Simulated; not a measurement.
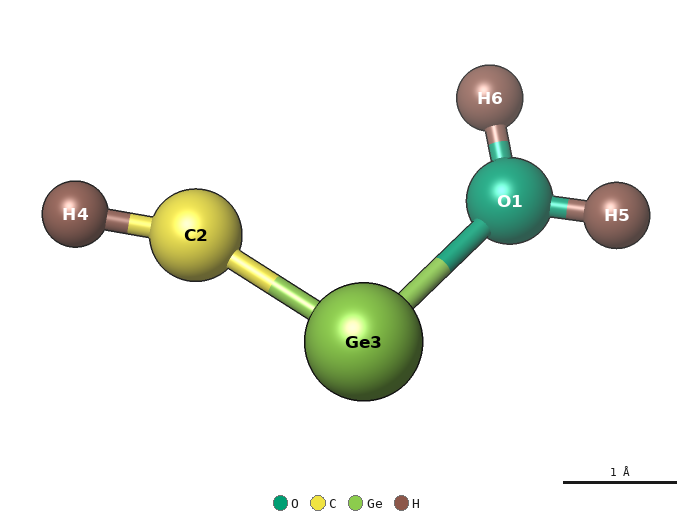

Orthographic view. Depth is shown by fading: the farther an atom, the more it takes the colour of the background. State: charge +1, singlet. The computed structure is the end point of a PBE0-D4/def2-TZVP optimisation. No frequency run is at hand to confirm it as a minimum.

Write a Z-matrix (Å, degrees) in the order of the atom numbers, with these reference atoms: 2 to 1; 3 to 2, 1; 4 to 2, 3, 1; 5 to 1, 3, 2; 6 to 1, 5, 3.

```
O  
C    1   2.843
Ge   2   1.826   1    44.9
H    2   1.088   3   154.4   1   178.7
H    1   0.967   3   119.7   2   172.8
H    1   0.967   5   109.9   3   158.4
```

Run time: the PBE0-D4/def2-TZVP run behind this (6 atoms in its input) took 15 s (wall time) on 2 threads of AMD EPYC 9R14. The host was shared, so the time is rough. The program was a development build.
